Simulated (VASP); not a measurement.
# Gap, carriers and strain in BeH2, part 3 of 8

The runs below take BeH2 at its given cell and follow the band edges through several levels. The cell is generated by rule, not measured, and may not be a known phase.

VASP 6.6.1, plane waves and PAW; the level of theory is named at each step.

So far, least gap on mesh and path (eV): step 3 (bands on a dense mesh) 3.98.

## 4. Dielectric tensor, Born charges and zone-centre modes (continued)

Level of this step: PBEsol; plane waves and PAW (Be, H); invented cell (VASP).

OUTCAR, selected parts (step 4):

```text
The static configuration has the point symmetry D_3d.

 Found    266 irreducible k-points:

   k-points           NKPTS =    266   k-points in BZ     NKDIM =    266   number of bands    NBANDS=      8

   NELECT =       4.0000    total number of electrons

  Total       -2.9751164     -2.9751164     -0.1462759     -0.0000000      0.0000000     -0.0000000
  in kB     -159.6637077   -159.6637077     -7.8500991     -0.0000000      0.0000000     -0.0000000
  external PRESSURE =    -109.0591715 kB  Pullay stress =       0.0000000 kB

 POSITION                                       TOTAL-FORCE (eV/Angst)
 -----------------------------------------------------------------------------------
      0.00000      0.00000      0.00000         0.000000      0.000000      0.000000
     -0.00000      1.51052      0.80395        -0.000000     -0.000000     -0.002254
      1.30815      0.75526      4.23225         0.000000      0.000000      0.002254
 -----------------------------------------------------------------------------------
    total drift:                               -0.000000      0.000000     -0.000000

 MACROSCOPIC STATIC DIELECTRIC TENSOR (including local field effects in DFT)
 ------------------------------------------------------
           5.089141     0.000000     0.000000
           0.000000     5.089141    -0.000000
           0.000000    -0.000000     2.234111
 ------------------------------------------------------

 PIEZOELECTRIC TENSOR (including local field effects)  for field in x, y, z        (C/m^2)
          XX          YY          ZZ          XY          YZ          ZX
  --------------------------------------------------------------------------------
  x     0.00000     0.00000     0.00000     0.00000     0.00000     0.00000
  y     0.00000     0.00000     0.00000     0.00000     0.00000     0.00000
  z     0.00000     0.00000     0.00000     0.00000     0.00000     0.00000

 BORN EFFECTIVE CHARGES (including local field effects) (in |e|, cummulative output)
 ---------------------------------------------------------------------------------
 ion    1
    1     2.38353     0.00000     0.00000
    2     0.00000     2.38353     0.00000
    3    -0.00000     0.00000     0.46762
 ion    2
    1    -1.19176    -0.00000     0.00000
    2    -0.00000    -1.19176     0.00000
    3     0.00000     0.00000    -0.23381
 ion    3
    1    -1.19176    -0.00000     0.00000
    2    -0.00000    -1.19176     0.00000
    3    -0.00000     0.00000    -0.23381

 Eigenvectors and eigenvalues of the dynamical matrix
 ----------------------------------------------------

   1 f  =   34.835047 THz   218.875058 2PiTHz 1161.972107 cm-1   144.066115 meV
             X         Y         Z           dx          dy          dz
      0.000000  0.000000  0.000000     0.000000    0.000000   -0.000000
     -0.000000  1.510521  0.803949     0.000000    0.000000   -0.707107
      1.308149  0.755260  4.232251    -0.000000   -0.000000    0.707107

   2 f  =   34.706800 THz   218.069256 2PiTHz 1157.694235 cm-1   143.535727 meV
             X         Y         Z           dx          dy          dz
      0.000000  0.000000  0.000000    -0.000000   -0.000000   -0.000000
     -0.000000  1.510521  0.803949    -0.582988   -0.400156   -0.000000
      1.308149  0.755260  4.232251     0.582988    0.400156    0.000000

   3 f  =   34.706800 THz   218.069256 2PiTHz 1157.694234 cm-1   143.535727 meV
             X         Y         Z           dx          dy          dz
      0.000000  0.000000  0.000000     0.000000    0.000000   -0.000000
     -0.000000  1.510521  0.803949     0.400156   -0.582988   -0.000000
      1.308149  0.755260  4.232251    -0.400156    0.582988    0.000000

   4 f  =   32.582163 THz   204.719769 2PiTHz 1086.823980 cm-1   134.748939 meV
             X         Y         Z           dx          dy          dz
      0.000000  0.000000  0.000000     0.000000   -0.000000    0.426325
     -0.000000  1.510521  0.803949    -0.000000   -0.000000   -0.639628
      1.308149  0.755260  4.232251     0.000000    0.000000   -0.639628

   5 f  =   12.543977 THz    78.816133 2PiTHz  418.422040 cm-1    51.877698 meV
             X         Y         Z           dx          dy          dz
      0.000000  0.000000  0.000000    -0.350624   -0.240664    0.000000
     -0.000000  1.510521  0.803949     0.527642    0.362168    0.000000
      1.308149  0.755260  4.232251     0.527642    0.362168    0.000000

   6 f  =   12.543977 THz    78.816133 2PiTHz  418.422040 cm-1    51.877698 meV
             X         Y         Z           dx          dy          dz
      0.000000  0.000000  0.000000    -0.240664    0.350624   -0.000000
     -0.000000  1.510521  0.803949     0.362168   -0.527642   -0.000000
      1.308149  0.755260  4.232251     0.362168   -0.527642   -0.000000

   7 f/i=    0.006306 THz     0.039624 2PiTHz    0.210359 cm-1     0.026081 meV
             X         Y         Z           dx          dy          dz
      0.000000  0.000000  0.000000    -0.000000    0.000000    0.904570
     -0.000000  1.510521  0.803949    -0.000000    0.000000    0.301457
      1.308149  0.755260  4.232251    -0.000000    0.000000    0.301457

   8 f/i=    0.012164 THz     0.076426 2PiTHz    0.405735 cm-1     0.050305 meV
             X         Y         Z           dx          dy          dz
      0.000000  0.000000  0.000000    -0.891038    0.158731   -0.000000
     -0.000000  1.510521  0.803949    -0.296052    0.052739   -0.000000
      1.308149  0.755260  4.232251    -0.296052    0.052739   -0.000000

   9 f/i=    0.012164 THz     0.076426 2PiTHz    0.405735 cm-1     0.050305 meV
             X         Y         Z           dx          dy          dz
      0.000000  0.000000  0.000000    -0.158731   -0.891038    0.000000
     -0.000000  1.510521  0.803949    -0.052739   -0.296052    0.000000
      1.308149  0.755260  4.232251    -0.052739   -0.296052    0.000000

 MACROSCOPIC STATIC DIELECTRIC TENSOR IONIC CONTRIBUTION
 ------------------------------------------------------
          32.756299     0.000000     0.000000
           0.000000    32.756299     0.000000
           0.000000     0.000000     0.186326
 ------------------------------------------------------

 ELASTIC MODULI CONTR FROM IONIC RELAXATION (kBar)
 Direction    XX          YY          ZZ          XY          YZ          ZX
 --------------------------------------------------------------------------------
 XX        -131.8189      5.9070   -149.1582     -0.0000   -153.6504     -0.0000
 YY           5.9070   -131.8189   -149.1582     -0.0000    153.6504      0.0000
 ZZ        -149.1582   -149.1582   -353.3925     -0.0000      0.0000      0.0000
 XY          -0.0000     -0.0000     -0.0000    -68.8629      0.0000   -153.7112
 YZ        -153.6504    153.6504      0.0000      0.0000   -342.8322     -0.0000
 ZX          -0.0000      0.0000      0.0000   -153.7112     -0.0000   -343.1037
 --------------------------------------------------------------------------------

 PIEZOELECTRIC TENSOR IONIC CONTR  for field in x, y, z        (C/m^2)
          XX          YY          ZZ          XY          YZ          ZX
  --------------------------------------------------------------------------------
  x     0.00000     0.00000     0.00000     0.00000    -0.00000     0.00000
  y    -0.00000     0.00000    -0.00000     0.00000    -0.00000     0.00000
  z     0.00000     0.00000     0.00000    -0.00000    -0.00000    -0.00000

[... 7 parts as in an earlier step ...]

[... 1 further part left out ...]
```

Energies printed during the response cycles are not total energies of the cell.

Numbers from this step:

```yaml
bands: 8
pressure_of_the_cell: -10.91 GPa
largest_force_of_the_cell: 0.002254 eV/Å
fermi_energy: -1.933 eV
valence_top_at_k: 0.2222, 0.2222, 0
conduction_bottom_at_k: 0.3889, 0, 0.375
gap_on_the_k_mesh: 4.002 eV
least_direct_gap_on_the_k_mesh: 4.224 eV
```

Electronic dielectric tensor with local fields:

```
5.09 0.00 0.00
0.00 5.09 0.00
0.00 0.00 2.23
```

Ionic part of the static dielectric tensor:

```
32.76  0.00  0.00
 0.00 32.76  0.00
 0.00  0.00  0.19
```

Born effective charge (e), principal values of the symmetric part by kind of site:

```csv
atom,atoms with these values,low,middle,high,mean
Be1,1,0.47,2.38,2.38,1.74
H2,2,-1.19,-1.19,-0.23,-0.87
```

In full for Be1:

```
2.38 0.00 0.00
0.00 2.38 0.00
0.00 0.00 0.47
```

Infrared lines, with heights relative to the strongest:

```csv
position (cm⁻¹),lines merged,"squared mode dipole, relative"
418,2,100
1087,1,1.9
1158,2,0.0
1162,1,0.0
```

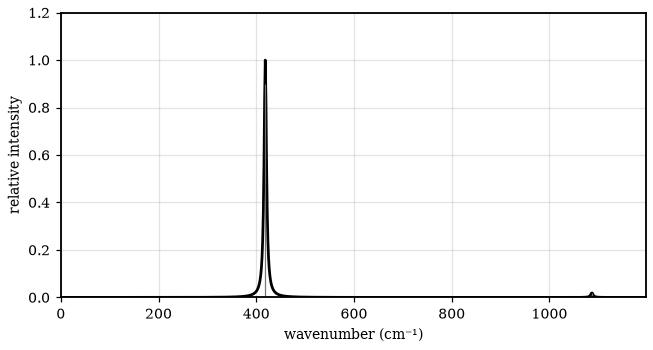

The infrared spectrum, broadened with Lorentzians of width 6 cm⁻¹; bars mark the lines.

Transverse limit, no LO-TO splitting. The modes at Γ (shares of kinetic energy by element, %):

```csv
mode,frequency (cm⁻¹),symmetry,IR,Be %,H %
1,-0.4,acoustic,2.2e-5,82,18
2,-0.4,acoustic,2.2e-5,82,18
3,-0.2,acoustic,2.5e-7,82,18
4,418.4,Eu,3.4,18,82
5,418.4,Eu,3.4,18,82
6,1086.8,A2u,0.13,18,82
7,1157.7,Eg,0,0,100
8,1157.7,Eg,0,0,100
9,1162.0,A1g,0,0,100
```

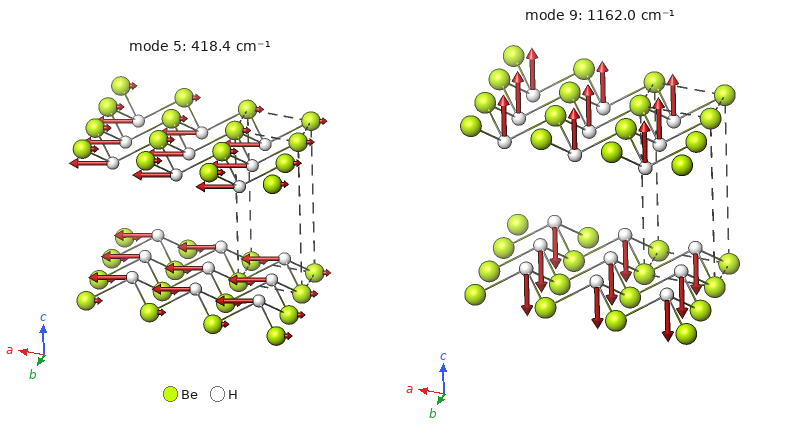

Displacement patterns of modes 5 and 9 at Γ; arrows are exaggerated. Bonds to atoms that aren't drawn are left out. 3×3×1 cells are drawn. Some periodic images of atoms are drawn too.

## 5. Bands on the mesh of the strain series

The unstrained gap is taken on the mesh of the strained cells, so that mesh errors cancel.

Contents of INCAR:

```
SYSTEM = BeH2
PREC = Accurate
ENCUT = 400
EDIFF = 1E-06
NELM = 100
ISMEAR = 0
SIGMA = 0.02
LREAL = .FALSE.
ALGO = Normal
GGA = PS
NBANDS = 15
LORBIT = 11
LWAVE = .FALSE.
LCHARG = .FALSE.
KPAR = 4
ISIF = 2
```

Contents of POSCAR:

```
BeH2
1.0
    2.6162989530      0.0000000000      0.0000000000
   -1.3081494760      2.2657813570      0.0000000000
    0.0000000000      0.0000000000      5.0362000000
Be H
1 2
Direct
    0.0000000000      0.0000000000      0.0000000000
    0.3333333330      0.6666666670      0.1596339806
    0.6666666670      0.3333333330      0.8403660194
```

Contents of KPOINTS:

```
Automatic mesh
0
Gamma
12 12 6
0 0 0
```

Contents of KPOINTS_OPT:

```
Line mode
16
Line-mode
Reciprocal
  0.00000000   0.00000000   0.00000000 GAMMA
  0.50000000   0.00000000   0.00000000 M

  0.50000000   0.00000000   0.00000000 M
  0.33333333   0.33333333   0.00000000 K

  0.33333333   0.33333333   0.00000000 K
  0.00000000   0.00000000   0.00000000 GAMMA

  0.00000000   0.00000000   0.00000000 GAMMA
  0.00000000   0.00000000   0.50000000 A

  0.00000000   0.00000000   0.50000000 A
  0.50000000   0.00000000   0.50000000 L

  0.50000000   0.00000000   0.50000000 L
  0.33333333   0.33333333   0.50000000 H

  0.33333333   0.33333333   0.50000000 H
  0.00000000   0.00000000   0.50000000 A

  0.50000000   0.00000000   0.50000000 L
  0.50000000   0.00000000   0.00000000 M

  0.33333333   0.33333333   0.00000000 K
  0.33333333   0.33333333   0.50000000 H
```

The projector-augmented-wave data sets are Be and H (PBE family, release 64).

Command:

```bash
$ mpirun -np 4 vasp_std
```

The program printed:

```text
[... set-up lines as in an earlier step ...]
 entering main loop
       N       E                     dE             d eps       ncg     rms          rms(c)
DAV:   1    -0.326463231654E+01   -0.32646E+01   -0.13350E+03  3024   0.164E+02
DAV:   2    -0.103336174413E+02   -0.70690E+01   -0.69231E+01  4125   0.426E+01
DAV:   3    -0.104891648736E+02   -0.15555E+00   -0.15546E+00  3644   0.457E+00
DAV:   4    -0.104893441245E+02   -0.17925E-03   -0.17925E-03  3763   0.177E-01
DAV:   5    -0.104893443575E+02   -0.23307E-06   -0.23305E-06  3714   0.624E-03    0.337E+00
DAV:   6    -0.102248360281E+02    0.26451E+00   -0.14818E-01  3525   0.880E-01    0.182E+00
DAV:   7    -0.101070804403E+02    0.11776E+00   -0.25493E-01  3686   0.123E+00    0.246E-01
DAV:   8    -0.101111065896E+02   -0.40261E-02   -0.67601E-03  3343   0.251E-01    0.677E-02
DAV:   9    -0.101113884621E+02   -0.28187E-03   -0.36310E-04  3868   0.623E-02    0.301E-02
DAV:  10    -0.101115825018E+02   -0.19404E-03   -0.22587E-04  3392   0.365E-02    0.644E-03
DAV:  11    -0.101115861550E+02   -0.36532E-05   -0.52312E-06  3994   0.731E-03    0.433E-03
DAV:  12    -0.101115875385E+02   -0.13836E-05   -0.16942E-06  3462   0.425E-03    0.412E-04
DAV:  13    -0.101115875216E+02    0.16986E-07   -0.21115E-08  2900   0.638E-04
   1 F= -.10111588E+02 E0= -.10111588E+02  d E =-.196585E-11
 Start KPOINTS_OPT (optional k-point list driver)
k-point batch [1-100\144]
       N       E                     dE             ncg
DAV:   1    -0.151916009006E+04   -0.12481E+05     3008
DAV:   2    -0.213917075866E+04   -0.62001E+03     4069
DAV:   3    -0.215239956497E+04   -0.13229E+02     3686
DAV:   4    -0.215241281257E+04   -0.13248E-01     3764
DAV:   5    -0.215241282729E+04   -0.14717E-04     3757
DAV:   6    -0.215241282732E+04   -0.28063E-07     3252
k-point batch [101-144\144]
       N       E                     dE             ncg
DAV:   1     0.488685694370E+04   -0.71016E+04     1320
DAV:   2     0.458017652514E+04   -0.30668E+03     1743
DAV:   3     0.457419867847E+04   -0.59778E+01     1635
DAV:   4     0.457419312086E+04   -0.55576E-02     1684
DAV:   5     0.457419311488E+04   -0.59767E-05     1691
DAV:   6     0.457419311487E+04   -0.96297E-08     1326
```

Elapsed: 11 s, on 4 MPI ranks of AMD EPYC 7R43, shared host; peak memory 0.54 GiB; 40 s of CPU time.

Parts of OUTCAR (step 5):

```text
   k-points           NKPTS =    100   k-points in BZ     NKDIM =    100   number of bands    NBANDS=     15

   NELECT =       4.0000    total number of electrons

 E-fermi :  -2.0732

 k-point     2 :       0.0833    0.0000    0.0000
  band No.  band energies     occupation
      1      -9.7789      2.00000
      2      -4.4686      2.00000
      3       3.3408      0.00000
      4      10.7378      0.00000
      5      11.3311      0.00000
      6      12.7756      0.00000
      7      15.4008      0.00000
    ...

  Total       -2.9750431     -2.9750431     -0.1462716     -0.0000000      0.0000000     -0.0000000
  in kB     -159.6597724   -159.6597724     -7.8498649     -0.0000000      0.0000000     -0.0000000
  external PRESSURE =    -109.0564699 kB  Pullay stress =       0.0000000 kB

 POSITION                                       TOTAL-FORCE (eV/Angst)
 -----------------------------------------------------------------------------------
      0.00000      0.00000      0.00000         0.000000      0.000000      0.000000
     -0.00000      1.51052      0.80395        -0.000000      0.000000     -0.002322
      1.30815      0.75526      4.23225        -0.000000      0.000000      0.002322
 -----------------------------------------------------------------------------------
    total drift:                               -0.000000      0.000000     -0.000000

  FREE ENERGIE OF THE ION-ELECTRON SYSTEM (eV)
  ---------------------------------------------------
  free  energy   TOTEN  =       -10.1115875216 eV

  energy  without entropy=      -10.1115875216  energy(sigma->0) =      -10.11158752

[... 9 parts as in an earlier step ...]

[... 7 further parts left out ...]
```

Numbers from this step:

```yaml
bands: 15
irreducible_k_points: 100
fermi_energy: -2.073 eV
least_gap_on_mesh_and_path: 3.969 eV
least_direct_gap_on_mesh_and_path: 4.204 eV
conduction_bottom_at_k: 0.4167, 0, 0.3333
least_direct_gap_at_k: 0.4167, 0, 0.3333
```

The electronic bands at the labelled points (eV, zero at the valence-band top; v1 is the highest filled band, c1 the lowest empty one):

```csv
point,v2,v1,c1,c2,c3,c4
Γ,-7.86,-2.57,5.24,13.88,13.88,15.60
M,-3.80,-0.57,5.44,5.65,9.86,11.47
K,-1.77,-1.77,4.99,7.36,8.38,8.38
Γ,-7.86,-2.57,5.24,13.88,13.88,15.60
A,-7.75,-3.11,8.35,10.33,13.89,13.89
L,-3.75,-0.53,4.89,5.25,9.88,13.90
H,-1.73,-1.73,5.22,6.88,7.75,7.75
A,-7.75,-3.11,8.35,10.33,13.89,13.89
jump to L,-3.75,-0.53,4.89,5.25,9.88,13.90
M,-3.80,-0.57,5.44,5.65,9.86,11.47
jump to K,-1.77,-1.77,4.99,7.36,8.38,8.38
H,-1.73,-1.73,5.22,6.88,7.75,7.75
```

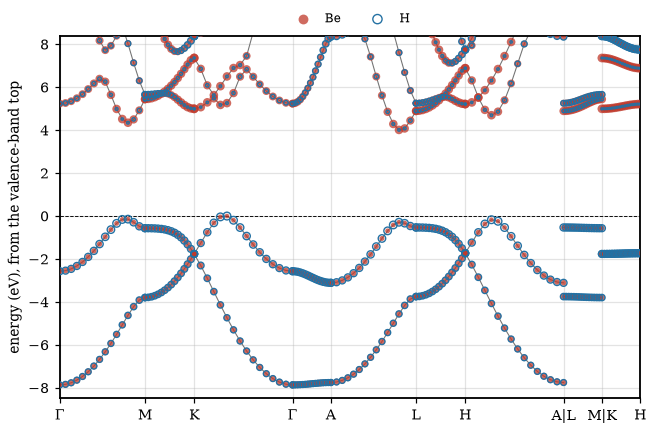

Electronic bands along the path; dots are coloured as in the legend, and their area grows with the weight.

The path shows an indirect gap of 4.01 eV (valence top between K and Γ, conduction bottom between A and L). The least direct gap is 4.30 eV.

(Part 3 of 8 ends here.)

[Lines on the potential files, build, host, timing and source positions are cut from VASP's logs without a mark.]

[Logs are printed without paths, hosts, clocks, repeated set-up lines and the standing remarks that a program may print on its own settings, such as how far it seeks lower states.]

[Hosts, paths, dates, database ids (printed as entryN), source tags and the programs' standing remarks are cut or masked in the printed files.]

[In band tables of VASP the shares of atoms and orbitals are scaled to a sum of 1 inside the atoms' spheres.]
